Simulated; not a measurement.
System: ZnHg, space group Fm-3m, 2 atoms in the cell.

```yaml
crystal:
  lattice:
    - [0.00000, 2.82510, 2.82510]
    - [2.82510, 0.00000, 2.82510]
    - [2.82510, 2.82510, 0.00000]
  atoms:
    - { symbol: Zn, position: [0.00000, 0.00000, 0.00000] }
    - { symbol: Hg, position: [0.50000, 0.50000, 0.50000] }
```

Computed with an electronic-structure code: DFT PBE, scalar-relativistic, plane waves, PAW, no spin polarisation, 18×18×18 k mesh, 420 eV cutoff, Gaussian smearing of 0.1 eV.

Predict the main features of the band structure. The path is Γ–X–U|K–Γ–L–W–X.

A metal: 3 bands cross the Fermi level along this path. Bands cross the Fermi level on every line of the path. At Γ the nearest levels lie 6.03 eV below and 4.84 eV above the Fermi level.

The structure is an invented one, so it need not be a known or stable phase. Spin-orbit coupling is left out, which matters for Hg.

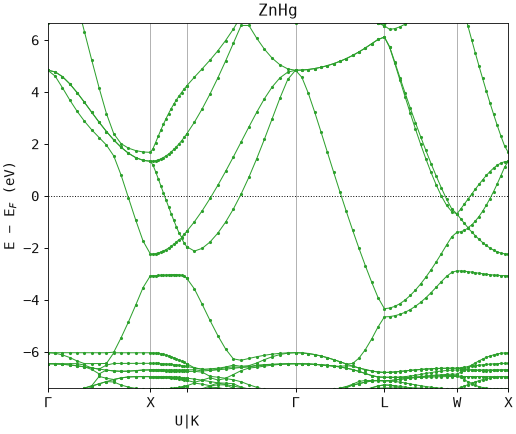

Band structure. Energies are counted from the Fermi level.

The PBE single point behind this (2 atoms in its input) needed 32 s of wall time on one thread of Arm Neoverse V1, with a peak memory of 0.47 GiB. The host was shared, and the program was a development build.
